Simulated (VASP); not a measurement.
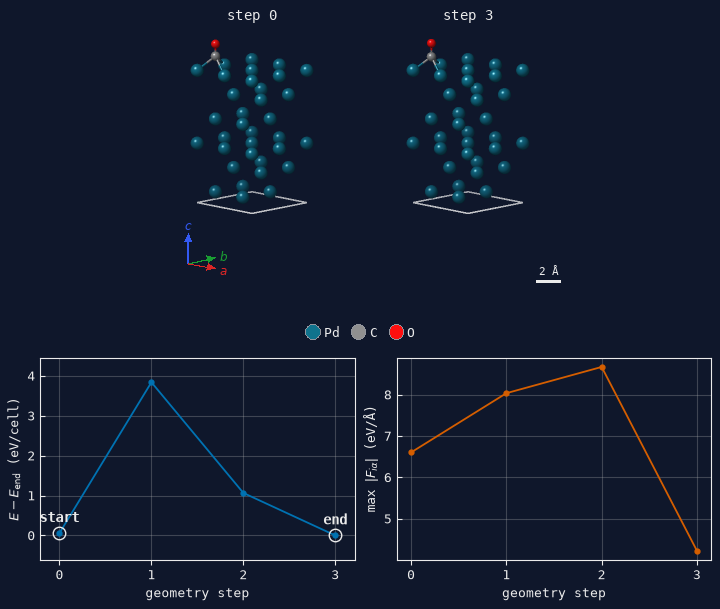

First and last geometry of a relaxation of a slab of composition Pd24CO, with the history of the run. A ball-and-stick model of the cell of the calculation, outlined in the plane, without the vacuum, seen from a free direction.

The run lets the atoms move in a fixed cell. 8 atoms are held fixed.

Computed with Kohn-Sham DFT of a periodic cell, PBE with D3(BJ), VASP PAW PBE potentials, recommended in VASP 6.6.1.

Input
```
PREC = Accurate ; ENCUT = 400
EDIFF = 1E-6 ; ISMEAR = 1
SIGMA = 0.1 ; LREAL = Auto
LASPH = T ; NELM = 100
ALGO = Normal ; ISIF = 2
LWAVE = F ; LCHARG = F
GGA = PE ; IVDW = 12
IBRION = 2 ; NSW = 120
EDIFFG = -0.03 ; ISYM = 0
KPAR = 4
```

Run as
```bash
cat potpaw_PBE.64/Pd/POTCAR potpaw_PBE.64/C/POTCAR potpaw_PBE.64/O/POTCAR > POTCAR
mpirun -np 4 vasp_std > vasp.out
```

Question: What do the curves and the structures tell?

Answer: The run was cut off at its time limit before the relaxation converged, so the last structure is only a point on the way. The energy falls by 59.6 meV per cell of the calculation in 3 geometry steps. Largest force component: 6.6 eV/Å at the start, 4.2 eV/Å at the end. The largest move is that of the O atom, 0.064 Å along the normal (+c). Largest moves by element: O 0.064 Å, C 0.058 Å, Pd 0.004 Å. The cell stays as it was. Among the contacts that change: C–O 1.127 → 1.249 Å, C–Pd 2.064 → 2.029 Å, Pd–Pd 2.751 → 2.756 Å. Bond angles that change, for instance: Pd–C–Pd 83.6° → 85.6°. At step 1 the optimiser overshot: the energy rose above the start, and later steps came back.

The PBE+D3(BJ) relaxation behind this (26 atoms in its input) was stopped at its time limit after 71 min of wall time on 4 MPI ranks of Intel Xeon Platinum 8488C (Sapphire Rapids). The host was shared, so the time is rough.
